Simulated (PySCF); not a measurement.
# C2H8B2FN: core binding energies at several levels of theory, part 3 of 4

PySCF 2.14.0. Atoms count from 0. Earlier steps stand in the parts before.

## (8) X-ray photoelectron lines: SCAN, X2C

The job: settings as JSON, then the geometry in Å.

```
{"job": {"kind": "xps", "basis": "pcX-1"}, "charge": 0, "multiplicity": 1}
C     -1.253101     1.353570    -0.209964
C     -0.298097     0.188241    -0.457170
B      1.016992     0.233390     0.452777
N      1.966415    -0.784614     0.417598
B     -0.857488    -1.224560    -0.173386
F     -0.296836    -2.282210    -0.771799
H     -0.755551     2.326610    -0.343110
H     -1.644746     1.331329     0.819136
H     -2.121327     1.330017    -0.887137
H      0.098193     0.189039    -1.491784
H      1.209040     1.163243     1.207865
H      1.875826    -1.609645    -0.164758
H      2.812480    -0.762859     0.970368
H     -1.743239    -1.473218     0.618401
```

Method: delta-SCF UKS SCAN, pcX-1 on the ionised atom, pcseg-1 elsewhere, spin-free X2C.

Log:

```text
ground state, core basis on atom 0 (C), 134 functions
  cycle   1  E = -285.30937493  |g| = 6.51e-01
  cycle   2  E = -285.21647020  |g| = 9.40e-01
  cycle   3  E = -285.40226329  |g| = 1.06e-01
  cycle   4  E = -285.40416727  |g| = 4.63e-02
  cycle   5  E = -285.40462676  |g| = 7.34e-03
  cycle   6  E = -285.40463821  |g| = 2.22e-03
  cycle   7  E = -285.40464004  |g| = 5.38e-04
  cycle   8  E = -285.40463986  |g| = 2.14e-04
  E(ground) = -285.40955875 Eh
hole in C 1s of atom 0
  cycle   1  E = -274.17515870  |g| = 1.50e+00
  cycle   2  E = -273.64872516  |g| = 1.70e+00
  cycle   3  E = -274.68561628  |g| = 3.34e-01
  cycle   4  E = -274.71598671  |g| = 1.82e-01
  cycle   5  E = -274.72825139  |g| = 5.37e-02
  cycle   6  E = -274.72941852  |g| = 1.12e-02
  cycle   7  E = -274.72948899  |g| = 3.48e-03
  cycle   8  E = -274.72949790  |g| = 1.68e-03
  cycle   9  E = -274.72950132  |g| = 6.93e-04
  cycle  10  E = -274.72950086  |g| = 3.88e-04
  E(ion) = -274.73379165 Eh   <S^2> = 0.7678   hole on atom = 1.000   binding energy = 290.502 eV
ground state, core basis on atom 1 (C), 134 functions
  cycle   1  E = -285.40350713  |g| = 4.52e-02
  cycle   2  E = -285.40320355  |g| = 5.52e-02
  cycle   3  E = -285.40396200  |g| = 3.73e-03
  cycle   4  E = -285.40396379  |g| = 3.41e-03
  cycle   5  E = -285.40396524  |g| = 8.13e-04
  cycle   6  E = -285.40396452  |g| = 1.03e-04
  E(ground) = -285.40990686 Eh
hole in C 1s of atom 1
  cycle   1  E = -274.19261331  |g| = 1.51e+00
  cycle   2  E = -273.47664864  |g| = 1.84e+00
  cycle   3  E = -274.68231046  |g| = 4.28e-01
  cycle   4  E = -274.71954809  |g| = 3.06e-01
  cycle   5  E = -274.75710098  |g| = 4.93e-02
  cycle   6  E = -274.75809829  |g| = 8.25e-03
  cycle   7  E = -274.75813512  |g| = 3.71e-03
  cycle   8  E = -274.75814373  |g| = 1.48e-03
  cycle   9  E = -274.75814558  |g| = 5.49e-04
  cycle  10  E = -274.75814519  |g| = 2.03e-04
  E(ion) = -274.76291536 Eh   <S^2> = 0.7664   hole on atom = 1.000   binding energy = 289.719 eV
ground state, core basis on atom 2 (B), 134 functions
  cycle   1  E = -285.40363972  |g| = 3.39e-02
  cycle   2  E = -285.40341774  |g| = 4.01e-02
  cycle   3  E = -285.40381777  |g| = 9.24e-03
  cycle   4  E = -285.40383259  |g| = 4.81e-03
  cycle   5  E = -285.40383925  |g| = 2.82e-04
  E(ground) = -285.40982791 Eh
hole in B 1s of atom 2
  cycle   1  E = -277.80405461  |g| = 1.17e+00
  cycle   2  E = -276.00852547  |g| = 1.89e+00
  cycle   3  E = -278.02868582  |g| = 5.82e-01
  cycle   4  E = -278.15612934  |g| = 3.42e-01
  cycle   5  E = -278.19808276  |g| = 1.59e-01
  cycle   6  E = -278.20957249  |g| = 5.20e-02
  cycle   7  E = -278.21070751  |g| = 2.28e-02
  cycle   8  E = -278.21097960  |g| = 8.25e-03
  cycle   9  E = -278.21108495  |g| = 5.93e-03
  cycle  10  E = -278.21114869  |g| = 3.77e-03
  cycle  11  E = -278.21119522  |g| = 1.65e-03
  cycle  12  E = -278.21120162  |g| = 5.98e-04
  cycle  13  E = -278.21120245  |g| = 2.21e-04
  E(ion) = -278.21809657 Eh   <S^2> = 0.8162   hole on atom = 1.000   binding energy = 195.697 eV
ground state, core basis on atom 3 (N), 134 functions
  cycle   1  E = -285.40512917  |g| = 3.50e-02
  cycle   2  E = -285.40461202  |g| = 5.72e-02
  cycle   3  E = -285.40532923  |g| = 4.45e-03
  cycle   4  E = -285.40533489  |g| = 1.70e-03
  cycle   5  E = -285.40533405  |g| = 2.88e-04
  E(ground) = -285.40863167 Eh
hole in N 1s of atom 3
  cycle   1  E = -269.81737519  |g| = 1.85e+00
  cycle   2  E = -269.34131894  |g| = 1.94e+00
  cycle   3  E = -270.46213255  |g| = 3.59e-01
  cycle   4  E = -270.49548632  |g| = 1.53e-01
  cycle   5  E = -270.50749788  |g| = 3.48e-02
  cycle   6  E = -270.50808284  |g| = 6.93e-03
  cycle   7  E = -270.50809390  |g| = 4.83e-03
  cycle   8  E = -270.50810228  |g| = 1.05e-03
  cycle   9  E = -270.50810350  |g| = 5.60e-04
  cycle  10  E = -270.50810369  |g| = 1.42e-04
  E(ion) = -270.51087548 Eh   <S^2> = 0.7632   hole on atom = 1.000   binding energy = 405.389 eV
ground state, core basis on atom 4 (B), 134 functions
  cycle   1  E = -285.40254605  |g| = 3.88e-02
  cycle   2  E = -285.40198684  |g| = 5.91e-02
  cycle   3  E = -285.40279395  |g| = 7.56e-03
  cycle   4  E = -285.40280724  |g| = 2.36e-03
  cycle   5  E = -285.40280868  |g| = 7.03e-04
  cycle   6  E = -285.40280866  |g| = 2.30e-04
  E(ground) = -285.40977236 Eh
hole in B 1s of atom 4
  cycle   1  E = -277.75737951  |g| = 1.16e+00
  cycle   2  E = -275.80051922  |g| = 1.91e+00
  cycle   3  E = -277.86873916  |g| = 7.31e-01
  cycle   4  E = -278.12439697  |g| = 2.30e-01
  cycle   5  E = -278.13661258  |g| = 1.77e-01
  cycle   6  E = -278.15258057  |g| = 6.10e-02
  cycle   7  E = -278.15452193  |g| = 3.03e-02
  cycle   8  E = -278.15490272  |g| = 1.05e-02
  cycle   9  E = -278.15499387  |g| = 6.00e-03
  cycle  10  E = -278.15503492  |g| = 3.32e-03
  cycle  11  E = -278.15505304  |g| = 1.67e-03
  cycle  12  E = -278.15505985  |g| = 5.59e-04
  cycle  13  E = -278.15506065  |g| = 1.86e-04
  E(ion) = -278.16369169 Eh   <S^2> = 0.8245   hole on atom = 1.000   binding energy = 197.176 eV
ground state, core basis on atom 5 (F), 134 functions
  cycle   1  E = -285.40167843  |g| = 3.58e-02
  cycle   2  E = -285.40166930  |g| = 1.87e-02
  cycle   3  E = -285.40169252  |g| = 1.42e-02
  cycle   4  E = -285.40171904  |g| = 2.68e-03
  cycle   5  E = -285.40172047  |g| = 3.40e-04
  E(ground) = -285.40996746 Eh
hole in F 1s of atom 5
  cycle   1  E = -259.05282438  |g| = 2.57e+00
  cycle   2  E = -258.94932463  |g| = 2.09e+00
  cycle   3  E = -259.85603088  |g| = 3.83e-01
  cycle   4  E = -259.85644867  |g| = 3.35e-01
  cycle   5  E = -259.92644278  |g| = 4.39e-02
  cycle   6  E = -259.92714973  |g| = 2.89e-02
  cycle   7  E = -259.92753896  |g| = 5.57e-03
  cycle   8  E = -259.92755259  |g| = 2.58e-03
  cycle   9  E = -259.92755535  |g| = 5.07e-04
  cycle  10  E = -259.92755549  |g| = 1.34e-04
  E(ion) = -259.94191334 Eh   <S^2> = 0.7558   hole on atom = 1.000   binding energy = 693.021 eV
```

It took 38 s on 1 thread of Arm Neoverse V2, shared host; peak memory 0.46 GiB.

The holes in one table. −ε is the ground-state orbital energy:

```tsv
hole	stands for	environment	ΔSCF (eV)	−ε (eV)	⟨S²⟩
C1s on C0	C0	methyl carbon	290.50	273.2	0.768
C1s on C1	C1	sp3 CH bonded to 2 B	289.72	272.7	0.766
B1s on B2	B2	boron bonded to C, N, H	195.70	179.9	0.816
N1s on N3	N3	nitrogen bonded to B, 2 H	405.39	386.0	0.763
B1s on B4	B4	boron bonded to C, F, H	197.18	181.1	0.825
F1s on F5	F5	fluorine bonded to B	693.02	666.4	0.756
```

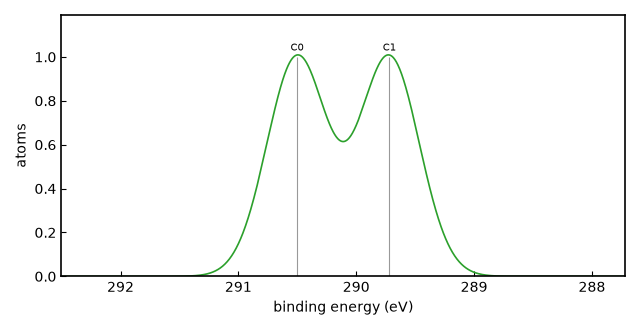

The C1s photoelectron lines, weighted by the number of atoms. Lines are broadened to a width of 0.60 eV (Gaussian).

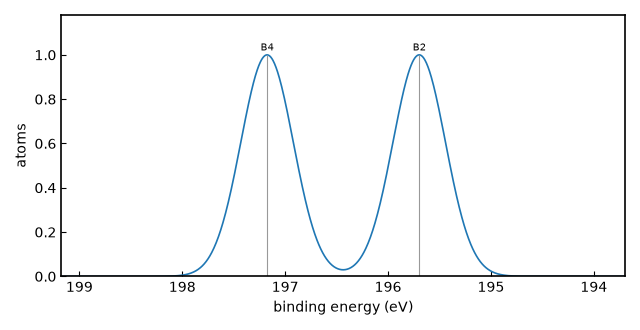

The B1s photoelectron lines, weighted by the number of atoms. Lines are broadened to a width of 0.60 eV (Gaussian).

## (9) Core holes by ΔSCF: SCAN, X2C

Same as in step 8 but for these lines:

```diff
@@ -1,2 +1,2 @@
-{"job": {"kind": "xps", "basis": "pcX-1"}, "charge": 0, "multiplicity": 1}
+{"job": {"kind": "xps", "basis": "def2-TZVP"}, "charge": 0, "multiplicity": 1}
 C     -1.253101     1.353570    -0.209964
```

Method: delta-SCF UKS SCAN, def2-TZVP on the ionised atom, pcseg-1 elsewhere, spin-free X2C.

Log:

```text
ground state, core basis on atom 0 (C), 141 functions
  cycle   1  E = -285.32432846  |g| = 6.58e-01
  cycle   2  E = -285.22719695  |g| = 9.51e-01
  cycle   3  E = -285.42001386  |g| = 1.02e-01
  cycle   4  E = -285.42174749  |g| = 4.62e-02
  cycle   5  E = -285.42220451  |g| = 7.76e-03
  cycle   6  E = -285.42222006  |g| = 2.35e-03
  cycle   7  E = -285.42221865  |g| = 6.65e-04
  cycle   8  E = -285.42221914  |g| = 2.83e-04
  E(ground) = -285.42756671 Eh
hole in C 1s of atom 0
  cycle   1  E = -274.19121055  |g| = 1.47e+00
  cycle   2  E = -273.68909166  |g| = 1.58e+00
  cycle   3  E = -274.67273290  |g| = 3.74e-01
  cycle   4  E = -274.71828729  |g| = 1.89e-01
  cycle   5  E = -274.73215680  |g| = 4.36e-02
  cycle   6  E = -274.73296568  |g| = 1.14e-02
  cycle   7  E = -274.73304004  |g| = 3.48e-03
  cycle   8  E = -274.73304963  |g| = 1.81e-03
  cycle   9  E = -274.73305185  |g| = 6.78e-04
  cycle  10  E = -274.73305285  |g| = 4.43e-04
  E(ion) = -274.73741624 Eh   <S^2> = 0.7667   hole on atom = 1.000   binding energy = 290.894 eV
ground state, core basis on atom 1 (C), 141 functions
  cycle   1  E = -285.42180672  |g| = 2.20e-02
  cycle   2  E = -285.42175619  |g| = 2.54e-02
  cycle   3  E = -285.42191861  |g| = 2.42e-03
  cycle   4  E = -285.42192034  |g| = 1.38e-03
  cycle   5  E = -285.42192076  |g| = 4.87e-04
  E(ground) = -285.42829353 Eh
hole in C 1s of atom 1
  cycle   1  E = -274.20884498  |g| = 1.48e+00
  cycle   2  E = -273.49996044  |g| = 1.73e+00
  cycle   3  E = -274.66400794  |g| = 4.72e-01
  cycle   4  E = -274.72299007  |g| = 3.05e-01
  cycle   5  E = -274.76087489  |g| = 4.33e-02
  cycle   6  E = -274.76169881  |g| = 8.77e-03
  cycle   7  E = -274.76174165  |g| = 3.62e-03
  cycle   8  E = -274.76175177  |g| = 1.76e-03
  cycle   9  E = -274.76175343  |g| = 5.49e-04
  cycle  10  E = -274.76175386  |g| = 2.31e-04
  E(ion) = -274.76661095 Eh   <S^2> = 0.7657   hole on atom = 1.000   binding energy = 290.119 eV
ground state, core basis on atom 2 (B), 141 functions
  cycle   1  E = -285.41822133  |g| = 3.21e-02
  cycle   2  E = -285.41804174  |g| = 3.73e-02
  cycle   3  E = -285.41840566  |g| = 8.31e-03
  cycle   4  E = -285.41842048  |g| = 3.56e-03
  cycle   5  E = -285.41842320  |g| = 3.70e-04
  E(ground) = -285.42444539 Eh
hole in B 1s of atom 2
  cycle   1  E = -277.81583542  |g| = 1.15e+00
  cycle   2  E = -276.06032947  |g| = 1.77e+00
  cycle   3  E = -278.00160327  |g| = 6.19e-01
  cycle   4  E = -278.16407782  |g| = 3.10e-01
  cycle   5  E = -278.19751133  |g| = 1.70e-01
  cycle   6  E = -278.21063644  |g| = 5.54e-02
  cycle   7  E = -278.21196708  |g| = 2.28e-02
  cycle   8  E = -278.21223464  |g| = 7.43e-03
  cycle   9  E = -278.21233857  |g| = 5.61e-03
  cycle  10  E = -278.21241463  |g| = 3.58e-03
  cycle  11  E = -278.21245576  |g| = 1.93e-03
  cycle  12  E = -278.21246737  |g| = 8.43e-04
  cycle  13  E = -278.21246837  |g| = 2.97e-04
  E(ion) = -278.22001773 Eh   <S^2> = 0.8096   hole on atom = 1.000   binding energy = 196.042 eV
ground state, core basis on atom 3 (N), 141 functions
  cycle   1  E = -285.43412208  |g| = 1.26e-02
  cycle   2  E = -285.43412203  |g| = 8.76e-03
  cycle   3  E = -285.43413728  |g| = 4.17e-03
  cycle   4  E = -285.43414140  |g| = 1.51e-03
  cycle   5  E = -285.43414324  |g| = 1.72e-04
  E(ground) = -285.43784694 Eh
hole in N 1s of atom 3
  cycle   1  E = -269.84422340  |g| = 1.80e+00
  cycle   2  E = -269.39357326  |g| = 1.77e+00
  cycle   3  E = -270.45665925  |g| = 4.05e-01
  cycle   4  E = -270.50748725  |g| = 1.57e-01
  cycle   5  E = -270.52023339  |g| = 3.17e-02
  cycle   6  E = -270.52070298  |g| = 6.21e-03
  cycle   7  E = -270.52070932  |g| = 4.87e-03
  cycle   8  E = -270.52071809  |g| = 1.04e-03
  cycle   9  E = -270.52071914  |g| = 4.49e-04
  E(ion) = -270.52340343 Eh   <S^2> = 0.7624   hole on atom = 1.000   binding energy = 405.843 eV
ground state, core basis on atom 4 (B), 141 functions
  cycle   1  E = -285.41973496  |g| = 3.34e-02
  cycle   2  E = -285.41965838  |g| = 3.64e-02
  cycle   3  E = -285.41994097  |g| = 9.54e-03
  cycle   4  E = -285.41995466  |g| = 2.82e-03
  cycle   5  E = -285.41995871  |g| = 5.35e-04
  cycle   6  E = -285.41995790  |g| = 1.85e-04
  E(ground) = -285.42693461 Eh
hole in B 1s of atom 4
  cycle   1  E = -277.77298593  |g| = 1.14e+00
  cycle   2  E = -275.86366548  |g| = 1.77e+00
  cycle   3  E = -277.83287403  |g| = 7.76e-01
  cycle   4  E = -278.12155315  |g| = 2.39e-01
  cycle   5  E = -278.14277603  |g| = 1.74e-01
  cycle   6  E = -278.15725668  |g| = 6.66e-02
  cycle   7  E = -278.15968287  |g| = 3.06e-02
  cycle   8  E = -278.16010766  |g| = 8.63e-03
  cycle   9  E = -278.16018717  |g| = 5.28e-03
  cycle  10  E = -278.16023362  |g| = 3.17e-03
  cycle  11  E = -278.16025270  |g| = 1.46e-03
  cycle  12  E = -278.16025525  |g| = 4.94e-04
  E(ion) = -278.16944263 Eh   <S^2> = 0.8108   hole on atom = 1.000   binding energy = 197.486 eV
ground state, core basis on atom 5 (F), 141 functions
  cycle   1  E = -285.46073254  |g| = 6.74e-02
  cycle   2  E = -285.45957285  |g| = 1.10e-01
  cycle   3  E = -285.46118095  |g| = 1.08e-02
  cycle   4  E = -285.46119643  |g| = 2.72e-03
  cycle   5  E = -285.46119918  |g| = 5.74e-04
  cycle   6  E = -285.46119850  |g| = 1.88e-04
  E(ground) = -285.46881873 Eh
hole in F 1s of atom 5
  cycle   1  E = -259.10656812  |g| = 2.46e+00
  cycle   2  E = -259.03487234  |g| = 1.86e+00
  cycle   3  E = -259.88285514  |g| = 4.19e-01
  cycle   4  E = -259.90690080  |g| = 3.13e-01
  cycle   5  E = -259.96713153  |g| = 4.89e-02
  cycle   6  E = -259.96804858  |g| = 2.95e-02
  cycle   7  E = -259.96845182  |g| = 5.51e-03
  cycle   8  E = -259.96846447  |g| = 2.62e-03
  cycle   9  E = -259.96846931  |g| = 5.51e-04
  cycle  10  E = -259.96846885  |g| = 1.43e-04
  E(ion) = -259.98299316 Eh   <S^2> = 0.7556   hole on atom = 1.000   binding energy = 693.505 eV
```

It took 43 s on 1 thread of Arm Neoverse V2, shared host; peak memory 0.47 GiB.

The holes in one table. −ε is the ground-state orbital energy:

```tsv
hole	stands for	environment	ΔSCF (eV)	−ε (eV)	⟨S²⟩
C1s on C0	C0	methyl carbon	290.89	273.2	0.767
C1s on C1	C1	sp3 CH bonded to 2 B	290.12	272.7	0.766
B1s on B2	B2	boron bonded to C, N, H	196.04	179.9	0.810
N1s on N3	N3	nitrogen bonded to B, 2 H	405.84	386.0	0.762
B1s on B4	B4	boron bonded to C, F, H	197.49	181.2	0.811
F1s on F5	F5	fluorine bonded to B	693.50	666.8	0.756
```

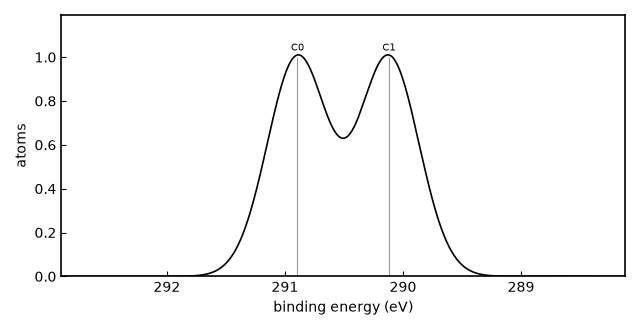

The C1s photoelectron lines, weighted by the number of atoms. Lines are broadened to a width of 0.60 eV (Gaussian).

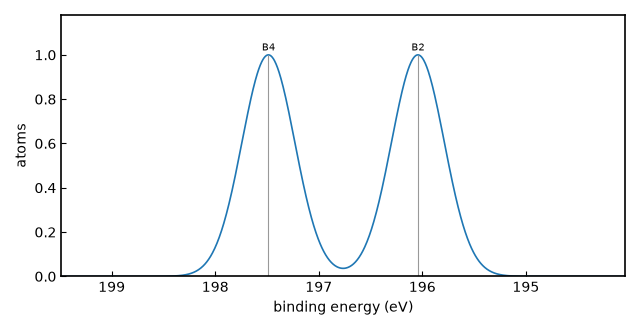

The B1s photoelectron lines, weighted by the number of atoms. Lines are broadened to a width of 0.60 eV (Gaussian).

[end of part 3 of 4]
